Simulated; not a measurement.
# Cs on Ag(111): change of the work function, part 2 of 4

Wanted: Δφ(θ) for Cs/Ag(111), starting from the fcc site.

Plane-wave DFT, PBE, built-in PAW.

So far, work function, upper face (eV): step 2 (the clean slab) 4.47.

## Step 3: The covered slab, k-mesh 4×4×1, coverage 0.111 ML

System of this step: Cs/Ag(111). The cell holds 37 atoms: 36 Ag and 1 Cs. Cell: a = 8.676 Å, b = 8.676 Å, c = 28.803 Å, α = 90.0°, β = 90.0°, γ = 60.0°. Vacuum lies along c.

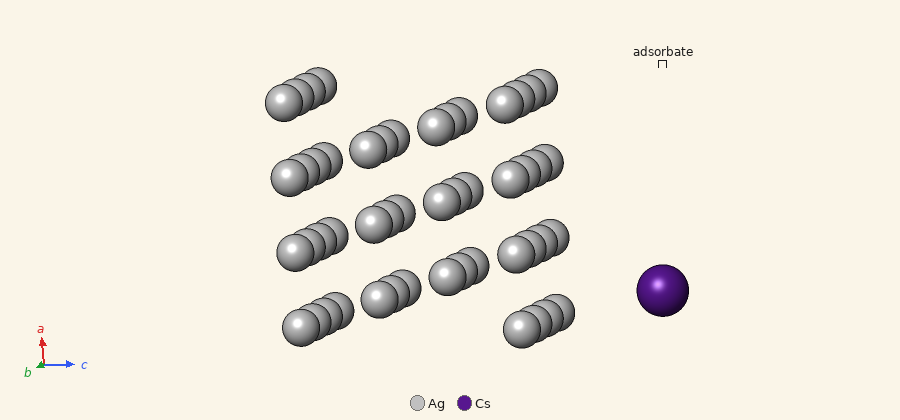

The cell of this step (silver light grey, caesium purple). Some periodic images of atoms are drawn too.

The clean slab as it ended is repeated in the plane and the adsorbate is set on one face; the cell's size fixes the coverage, and the k-mesh shrinks with it to keep the sampling density about even. Adsorbate and upper layers relax, since the dipole depends on the height.

input.yaml

```yaml
crystal:
  lattice:
    - [8.6762002052, 1.0e-10, 0.0]
    - [4.3381001025, 7.5138097861, 0.0]
    - [0.0, 0.0, 28.8034422788]
  atoms:
    - { symbol: Ag, position: [0.0, 0.0, 0.3124626533] }
    - { symbol: Ag, position: [0.1111111111, 0.1111111111, 0.3944446116] }
    - { symbol: Ag, position: [0.2222222222, 0.2222222222, 0.4773749922] }
    - { symbol: Ag, position: [0.0, 0.0, 0.5610871475] }
    - { symbol: Ag, position: [0.0, 0.3333333333, 0.3124626533] }
    - { symbol: Ag, position: [0.1111111111, 0.4444444444, 0.3944446116] }
    - { symbol: Ag, position: [0.2222222222, 0.5555555556, 0.4773749922] }
    - { symbol: Ag, position: [0.0, 0.3333333333, 0.5610871475] }
    - { symbol: Ag, position: [0.0, 0.6666666667, 0.3124626533] }
    - { symbol: Ag, position: [0.1111111111, 0.7777777778, 0.3944446116] }
    - { symbol: Ag, position: [0.2222222222, 0.8888888889, 0.4773749922] }
    - { symbol: Ag, position: [0.0, 0.6666666667, 0.5610871475] }
    - { symbol: Ag, position: [0.3333333333, 0.0, 0.3124626533] }
    - { symbol: Ag, position: [0.4444444444, 0.1111111111, 0.3944446116] }
    - { symbol: Ag, position: [0.5555555556, 0.2222222222, 0.4773749922] }
    - { symbol: Ag, position: [0.3333333333, 0.0, 0.5610871475] }
    - { symbol: Ag, position: [0.3333333333, 0.3333333333, 0.3124626533] }
    - { symbol: Ag, position: [0.4444444444, 0.4444444444, 0.3944446116] }
    - { symbol: Ag, position: [0.5555555556, 0.5555555556, 0.4773749922] }
    - { symbol: Ag, position: [0.3333333333, 0.3333333333, 0.5610871475] }
    - { symbol: Ag, position: [0.3333333333, 0.6666666667, 0.3124626533] }
    - { symbol: Ag, position: [0.4444444444, 0.7777777778, 0.3944446116] }
    - { symbol: Ag, position: [0.5555555556, 0.8888888889, 0.4773749922] }
    - { symbol: Ag, position: [0.3333333333, 0.6666666667, 0.5610871475] }
    - { symbol: Ag, position: [0.6666666667, 0.0, 0.3124626533] }
    - { symbol: Ag, position: [0.7777777778, 0.1111111111, 0.3944446116] }
    - { symbol: Ag, position: [0.8888888889, 0.2222222222, 0.4773749922] }
    - { symbol: Ag, position: [0.6666666667, 0.0, 0.5610871475] }
    - { symbol: Ag, position: [0.6666666667, 0.3333333333, 0.3124626533] }
    - { symbol: Ag, position: [0.7777777778, 0.4444444444, 0.3944446116] }
    - { symbol: Ag, position: [0.8888888889, 0.5555555556, 0.4773749922] }
    - { symbol: Ag, position: [0.6666666667, 0.3333333333, 0.5610871475] }
    - { symbol: Ag, position: [0.6666666667, 0.6666666667, 0.3124626533] }
    - { symbol: Ag, position: [0.7777777778, 0.7777777778, 0.3944446116] }
    - { symbol: Ag, position: [0.8888888889, 0.8888888889, 0.4773749922] }
    - { symbol: Ag, position: [0.6666666667, 0.6666666667, 0.5610871475] }
    - { symbol: Cs, position: [0.1111111111, 0.1111111111, 0.6875373467] }
kpoints:
  mp_grid: { grid: [4, 4, 1] }
hamiltonian:
  xc: pbe
scf:
  occupations: { method: fermi_dirac, width: 0.1 }
  convergence: { dr2_threshold: 1.0e-08 }
efield:
  axis: 3
  dipole_correction: true
  ramp_position: 0.97
  ramp_width: 0.06
relax:
  f_tol: 0.02
  max_steps: 60
  constraints:
    - { sites: [0, 1, 4, 5, 8, 9, 12, 13, 16, 17, 20, 21, 24, 25, 28, 29, 32, 33] }
output:
  write_potential: true
  write_density: true
  volumetric_format: npy
```

Run with:

```sh
$ dft run input.yaml --threads 4 --pin off --max-ram 16384MiB --backend cpu --events-out ev --progress --plain --runs-dir out
```

Numbers of over 12 decimals in the logs are rounded to 6 here.

The log of the run:

```text
[...]
Crystal: 37 atoms, lattice volume = 1877.734 Å³
Basis set: ecut = 420 eV, 36811 PW (Γ), exchange–correlation on 120×120×400 points (8 copies of the dense FFT grid, shifted against one another)
Bands: 416, of which v1, the nominal top of the filled ones, is band 347 counted from 1 (346 counted from 0)
Symmetry: 6 space group operations
[...]
k-points: 4 of 16 (time reversal used)
[...]
SCF iter   1: F=—  HF=-278925.788817 eV  |F-HF|=—  |Δ(HF+E_count)|=         —  Δρ=2.14e-3  dr2=5.56e0  ethr=1.77e-3  p=1.401 e·Å  D=1.35e-1 V/Å  ΔV_dip=-3.89 eV  dr2_dipole=5.63e0  V_vac-E_F(+/−)=0.68/4.57 eV  ⟨swp⟩=6.2  Hψ=6540  notcnv=0  defer=97
[...]
SCF iter  13: F=-278925.567327 eV  HF=-278925.567327 eV  |F-HF|=3.49e-10  |Δ(HF+E_count)|=  4.07e-10  Δρ=1.47e-7  dr2=9.68e-10  ethr=1.44e-12  p=1.093 e·Å  D=1.05e-1 V/Å  ΔV_dip=-3.03 eV  dr2_dipole=6.88e-11  V_vac-E_F(+/−)=1.34/4.37 eV  ⟨swp⟩=8.0  Hψ=8534  notcnv=0
SCF 1 converged in 13 iterations: F = -278925.567327 eV  dr2 = 9.68e-10
[...]
relax step   1: F+E_penalty+E_count = -278925.56732720 eV  Δ(F+E_penalty+E_count) = +0.000e0 eV  max|allowed force component| = 5.486e-1 eV/Å  Δτ_max = 0.0000 Å  (13 SCF iters, accepted)
[...]
SCF iter   9: F=-278925.625089 eV  HF=-278925.625089 eV  |F-HF|=6.69e-9  |Δ(HF+E_count)|=  5.82e-10  Δρ=3.46e-7  dr2=4.23e-9  ethr=1.44e-12  p=1.095 e·Å  D=1.06e-1 V/Å  ΔV_dip=-3.04 eV  dr2_dipole=1.38e-9  V_vac-E_F(+/−)=1.33/4.37 eV  ⟨swp⟩=8.0  Hψ=9714  notcnv=0
SCF 2 converged in 9 iterations: F = -278925.625089 eV  dr2 = 4.23e-9
relax step   2: F+E_penalty+E_count = -278925.62508932 eV  Δ(F+E_penalty+E_count) = -5.776e-2 eV  max|allowed force component| = 5.025e-1 eV/Å  Δτ_max = 0.1202 Å  (9 SCF iters, accepted)
SCF iter   1: F=—  HF=-278925.712981 eV  |F-HF|=—  |Δ(HF+E_count)|=         —  Δρ=6.20e-4  dr2=1.43e-2  ethr=2.68e-5  p=1.095 e·Å  D=1.06e-1 V/Å  ΔV_dip=-3.04 eV  dr2_dipole=4.27e-3  V_vac-E_F(+/−)=1.33/4.37 eV  ⟨swp⟩=6.8  Hψ=4527  notcnv=0  defer=38
[...]
SCF iter   8: F=-278925.711471 eV  HF=-278925.711471 eV  |F-HF|=3.61e-9  |Δ(HF+E_count)|=   8.32e-9  Δρ=6.10e-7  dr2=9.32e-9  ethr=1.44e-12  p=1.069 e·Å  D=1.03e-1 V/Å  ΔV_dip=-2.97 eV  dr2_dipole=3.94e-10  V_vac-E_F(+/−)=1.40/4.37 eV  ⟨swp⟩=7.8  Hψ=10709  notcnv=0
SCF 3 converged in 8 iterations: F = -278925.711471 eV  dr2 = 9.32e-9
relax step   3: F+E_penalty+E_count = -278925.71147096 eV  Δ(F+E_penalty+E_count) = -8.638e-2 eV  max|allowed force component| = 2.904e-1 eV/Å  Δτ_max = 0.1953 Å  (8 SCF iters, accepted)
[...]
relax step   4: F+E_penalty+E_count = -278925.74377224 eV  Δ(F+E_penalty+E_count) = -3.230e-2 eV  max|allowed force component| = 3.280e-2 eV/Å  Δτ_max = 0.1949 Å  (9 SCF iters, accepted)
SCF iter   1: F=—  HF=-278925.746214 eV  |F-HF|=—  |Δ(HF+E_count)|=         —  Δρ=4.00e-4  dr2=3.00e-3  ethr=2.26e-6  p=1.015 e·Å  D=9.78e-2 V/Å  ΔV_dip=-2.82 eV  dr2_dipole=7.30e-6  V_vac-E_F(+/−)=1.55/4.36 eV  ⟨swp⟩=7.0  Hψ=5075  notcnv=0  defer=97
[...]
SCF iter   8: F=-278925.745308 eV  HF=-278925.745308 eV  |F-HF|=3.67e-9  |Δ(HF+E_count)|=  6.98e-10  Δρ=2.58e-7  dr2=2.42e-9  ethr=1.44e-12  p=1.007 e·Å  D=9.71e-2 V/Å  ΔV_dip=-2.80 eV  dr2_dipole=8.91e-11  V_vac-E_F(+/−)=1.57/4.36 eV  ⟨swp⟩=7.0  Hψ=10643  notcnv=0
SCF 5 converged in 8 iterations: F = -278925.745308 eV  dr2 = 2.42e-9
relax step   5: F+E_penalty+E_count = -278925.74530803 eV  Δ(F+E_penalty+E_count) = -1.536e-3 eV  max|allowed force component| = 8.839e-3 eV/Å  Δτ_max = 0.0344 Å  (8 SCF iters, accepted)
NSCF: frozen V_eff on 4 k-points
[...]
WARN: The output density's exchange-correlation potential varies sharply where the density is thin. Do not read a vacuum level from v_tot or v_xc, or from such a field of the output density. On a cell that repeats whose density bears no net charge and no dipole along the vacuum's axis use v_es (v_loc + v_h of the components); under efield.dipole_correction with no amplitude use v_es + v_field, which holds any externa [...]
SCF converged after 8 iterations
Free energy (F): -278925.745308 eV
[...]
Internal energy: -278925.381615 eV  (E = F + TS)
E sigma→0 (E₀):  -278925.563461 eV
Entropy (-TS):   -0.363693 eV (-9.830 meV/atom)
Fermi energy:    4.007215 eV
Dipole field:    D = 0.097053 V/Å  (p = 1.007123 e·Å, saw-weighted, corrected)
Work function:   Φ+ = 1.5676 eV   Φ− = 4.3631 eV
[...]
--- Forces (eV/Å), atoms counted from 1 ---
  atom   1  Ag     0.00027393     0.00015815    -0.12474818
  atom   2  Ag     0.00000000    -0.00000000     0.08187581
  atom   3  Ag    -0.00249871    -0.00144263     0.00173706
  atom   4  Ag    -0.00357843    -0.00206601     0.00823702
  atom   5  Ag     0.00000000    -0.00031630    -0.12474818
  atom   6  Ag     0.01324960     0.01866419     0.12240613
  atom   7  Ag     0.00100418    -0.00057976    -0.00092619
  atom   8  Ag    -0.00000000     0.00413201     0.00823702
  atom   9  Ag    -0.00040465     0.00023362    -0.12348731
  atom  10  Ag    -0.00953886    -0.02080658     0.12240613
  atom  11  Ag    -0.00000000     0.00288526     0.00173706
  atom  12  Ag    -0.00015952     0.00009210     0.00037965
  atom  13  Ag    -0.00027393     0.00015815    -0.12474818
  atom  14  Ag     0.02278846     0.00214240     0.12240613
  atom  15  Ag    -0.00000000     0.00115952    -0.00092619
  atom  16  Ag     0.00357843    -0.00206601     0.00823702
  atom  17  Ag     0.00095272     0.00055005    -0.12007022
  atom  18  Ag     0.00000000    -0.00000000     0.17270151
  atom  19  Ag    -0.00100418    -0.00057976    -0.00092619
  atom  20  Ag     0.00307428     0.00177494    -0.00209167
  atom  21  Ag     0.00000000    -0.00110011    -0.12007022
  atom  22  Ag     0.00953886    -0.02080658     0.12240613
  atom  23  Ag    -0.00765486     0.00441954     0.00193763
  atom  24  Ag     0.00000000    -0.00354988    -0.00209167
  atom  25  Ag     0.00000000    -0.00046725    -0.12348731
  atom  26  Ag    -0.02278846     0.00214240     0.12240613
  atom  27  Ag     0.00249871    -0.00144263     0.00173706
  atom  28  Ag     0.00000000    -0.00018420     0.00037965
  atom  29  Ag    -0.00095272     0.00055005    -0.12007022
  atom  30  Ag    -0.01324960     0.01866419     0.12240613
  atom  31  Ag     0.00000000    -0.00883908     0.00193763
  atom  32  Ag    -0.00307428     0.00177494    -0.00209167
  atom  33  Ag     0.00040465     0.00023362    -0.12348731
  atom  34  Ag     0.00000000     0.00000000     0.08574002
  atom  35  Ag     0.00765486     0.00441954     0.00193763
  atom  36  Ag     0.00015952     0.00009210     0.00037965
  atom  37  Cs     0.00000000     0.00000000     0.00230049
  max |Σ_I F_I| component: 4.20e-5 eV/Å
--- Band table (eV) ---
  k-point 0: bands = [... 343 lower, 2.6834, 3.3877, 3.3877, 3.4182, 3.4424, 3.4424, 3.4607, 3.8992, ... 65 higher]
  k-point 1: bands = [... 343 lower, 2.9664, 3.0410, 3.0607, 3.3479, 4.2640, 4.2902, 4.3008, 4.5221, ... 65 higher]
  k-point 2: bands = [... 343 lower, 3.6871, 3.6875, 3.6916, 4.0607, 4.3694, 4.3709, 4.3868, 4.3899, ... 65 higher]
  k-point 3: bands = [... 343 lower, 3.8578, 3.8674, 4.1488, 4.1740, 4.1809, 4.2266, 4.3580, 4.5043, ... 65 higher]
--- Relaxed structure (5 steps of the walk, 5 accepted, 0 SCFs on fresh bases) ---
  F+E_penalty+E_count = -278925.74530803 eV   max|allowed force component| = 8.839e-3 eV/Å
  atoms:
    - { symbol: Ag, position: [1.1111113280699718e-11, 1.1111113280699722e-11, 0.312463] }
    - { symbol: Ag, position: [0.111111, 0.111111, 0.3944446116] }
    - { symbol: Ag, position: [0.222683, 0.222683, 0.476676] }
    - { symbol: Ag, position: [-0.000734957, -0.000734957, 0.559225] }
    - { symbol: Ag, position: [1.1111112030448567e-11, 0.333333, 0.312463] }
    - { symbol: Ag, position: [0.111111, 0.444444, 0.3944446116] }
    - { symbol: Ag, position: [0.222417, 0.555458, 0.477954] }
    - { symbol: Ag, position: [-0.000734957, 0.334803, 0.559225] }
    - { symbol: Ag, position: [-2.2222168549745902e-11, 0.666667, 0.312463] }
    - { symbol: Ag, position: [0.111111, 0.777778, 0.3944446116] }
    - { symbol: Ag, position: [0.222683, 0.887968, 0.476676] }
    - { symbol: Ag, position: [2.0393435712362518e-6, 0.666666, 0.562190] }
    - { symbol: Ag, position: [0.333333, 1.1111113280699722e-11, 0.312463] }
    - { symbol: Ag, position: [0.444444, 0.111111, 0.3944446116] }
    - { symbol: Ag, position: [0.555458, 0.222417, 0.477954] }
    - { symbol: Ag, position: [0.334803, -0.000734957, 0.559225] }
    - { symbol: Ag, position: [0.333333, 0.333333, 0.312463] }
    - { symbol: Ag, position: [0.444444, 0.444444, 0.3944446116] }
    - { symbol: Ag, position: [0.555458, 0.555458, 0.477954] }
    - { symbol: Ag, position: [0.332965, 0.332965, 0.562330] }
    - { symbol: Ag, position: [0.333333, 0.666667, 0.312463] }
    - { symbol: Ag, position: [0.444444, 0.777778, 0.3944446116] }
    - { symbol: Ag, position: [0.556872, 0.888231, 0.477129] }
    - { symbol: Ag, position: [0.332965, 0.667403, 0.562330] }
    - { symbol: Ag, position: [0.666667, -2.2222204306928902e-11, 0.312463] }
    - { symbol: Ag, position: [0.777778, 0.111111, 0.3944446116] }
    - { symbol: Ag, position: [0.887968, 0.222683, 0.476676] }
    - { symbol: Ag, position: [0.666666, 2.0393435712272474e-6, 0.562190] }
    - { symbol: Ag, position: [0.666667, 0.333333, 0.312463] }
    - { symbol: Ag, position: [0.777778, 0.444444, 0.3944446116] }
    - { symbol: Ag, position: [0.888231, 0.556872, 0.477129] }
    - { symbol: Ag, position: [0.667403, 0.332965, 0.562330] }
    - { symbol: Ag, position: [0.666667, 0.666667, 0.312463] }
    - { symbol: Ag, position: [0.777778, 0.777778, 0.3944446116] }
    - { symbol: Ag, position: [0.888231, 0.888231, 0.477129] }
    - { symbol: Ag, position: [0.666666, 0.666666, 0.562190] }
    - { symbol: Cs, position: [0.111111, 0.111111, 0.668622] }
```

The job ended after 14 min (4 threads of Arm Neoverse V2, shared host; peak memory 10 GiB; 42 min of CPU time).

Step by step:

```tsv
step	energy less that of the first step (eV)	largest force component (eV/Å)
1	0.0000	0.5486
2	-0.0578	0.5025
3	-0.1441	0.2904
4	-0.1764	0.0328
5	-0.1780	0.0088
```

Forces are held to the 6 operations that the run works with; a distortion that breaks them can't arise in this run.

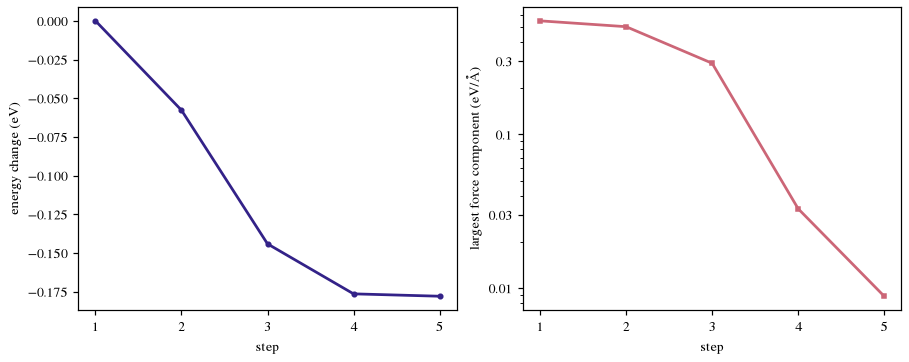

Energy and largest force along the relaxation.

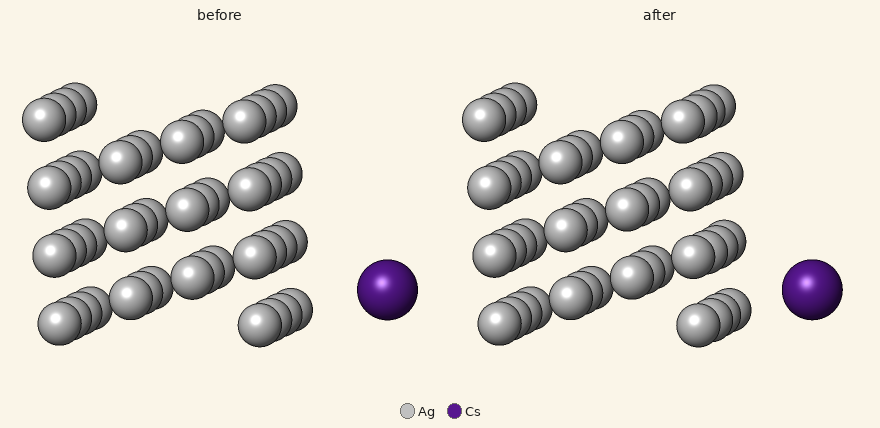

Before and after, at one scale.

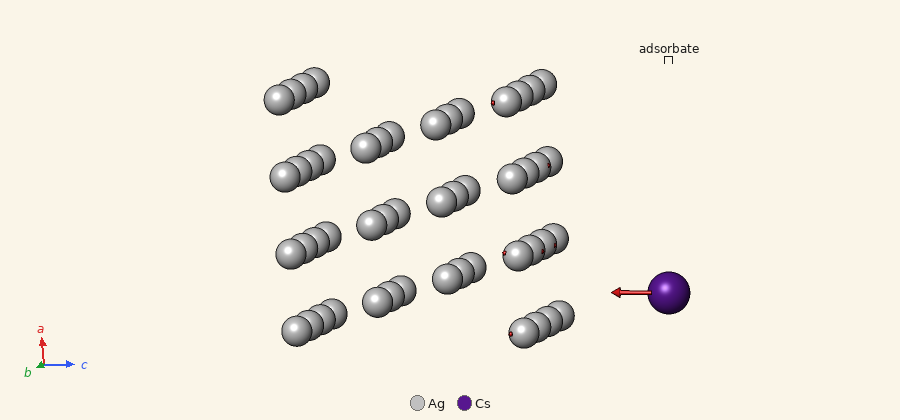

Displacements in the relaxation, exaggerated; the longest in the cell stands for 0.54 Å. Some periodic images of atoms are drawn too.

The atoms that moved most (Å):

```tsv
atom	dx	dy	dz	length
Cs37	0.000	0.000	-0.545	0.545
Ag4	-0.010	-0.006	-0.054	0.055
Ag16	0.010	-0.006	-0.054	0.055
Ag8	0.000	0.011	-0.054	0.055
Ag20	-0.005	-0.003	0.036	0.036
Ag24	0.000	0.006	0.036	0.036
Ag32	0.005	-0.003	0.036	0.036
Ag28	0.000	0.000	0.032	0.032
```

The relaxed structure:

```
Ag Cs
1.0
     8.67620    0.00000    0.00000
     4.33810    7.51381    0.00000
     0.00000    0.00000   28.80344
Ag Cs
36 1
Direct
  0.00000 0.00000 0.31246
  0.11111 0.11111 0.39444
  0.22268 0.22268 0.47668
  0.99927 0.99927 0.55923
  0.00000 0.33333 0.31246
  0.11111 0.44444 0.39444
  0.22242 0.55546 0.47795
  0.99927 0.33480 0.55923
  0.00000 0.66667 0.31246
  0.11111 0.77778 0.39444
  0.22268 0.88797 0.47668
  0.00000 0.66667 0.56219
  0.33333 0.00000 0.31246
  0.44444 0.11111 0.39444
  0.55546 0.22242 0.47795
  0.33480 0.99927 0.55923
  0.33333 0.33333 0.31246
  0.44444 0.44444 0.39444
  0.55546 0.55546 0.47795
  0.33297 0.33297 0.56233
  0.33333 0.66667 0.31246
  0.44444 0.77778 0.39444
  0.55687 0.88823 0.47713
  0.33297 0.66740 0.56233
  0.66667 0.00000 0.31246
  0.77778 0.11111 0.39444
  0.88797 0.22268 0.47668
  0.66667 0.00000 0.56219
  0.66667 0.33333 0.31246
  0.77778 0.44444 0.39444
  0.88823 0.55687 0.47713
  0.66740 0.33297 0.56233
  0.66667 0.66667 0.31246
  0.77778 0.77778 0.39444
  0.88823 0.88823 0.47713
  0.66667 0.66667 0.56219
  0.11111 0.11111 0.66862
```

This step gave:

```
energy at zero smearing        : -278925.5635 eV
work function, upper face      : 1.568 eV
work function, lower face      : 4.363 eV
dipole along the normal        : 1.007 e·Å
step between the vacuum levels : -2.795 eV
```

Running mean over 2.361 Å of the planar mean; the ramp of the sawtooth is left out. Electron's electrostatic potential energy less the Fermi level against z:

```tsv
z (Å)	electron's electrostatic potential energy less the Fermi level (eV)
5.0	4.36
7.5	1.13
10.0	-6.07
12.5	-5.89
15.0	-5.67
17.5	-0.752
20.0	0.764
22.5	1.55
25.0	1.57
```

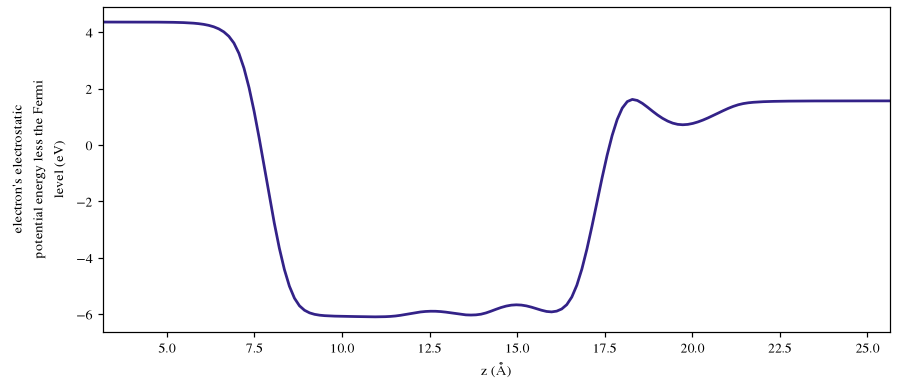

Electron's electrostatic potential energy less the Fermi level against z.

The relaxation took 5 steps and lowered the energy by 0.18 eV; the largest force on the free atoms ends at 0.0088 eV/Å.

The covered face has 1.57 eV, -2.90 eV against the clean one; the bare back face has moved by -0.09 eV, a measure of how thin the slab is.

(Part 2 of 4 ends here.)

[Logs are printed without paths, hosts, clocks, repeated set-up lines and the standing remarks that a program may print on its own settings, such as how far it seeks lower states.]

[Hosts, paths, dates, database ids (printed as entryN), source tags and the programs' standing remarks are cut or masked in the printed files.]

[Maps of the electrostatic potential energy from the program leave out the sawtooth potential of an applied field or a dipole correction, so their vacuum need not be flat; planar profiles and work functions include it.]
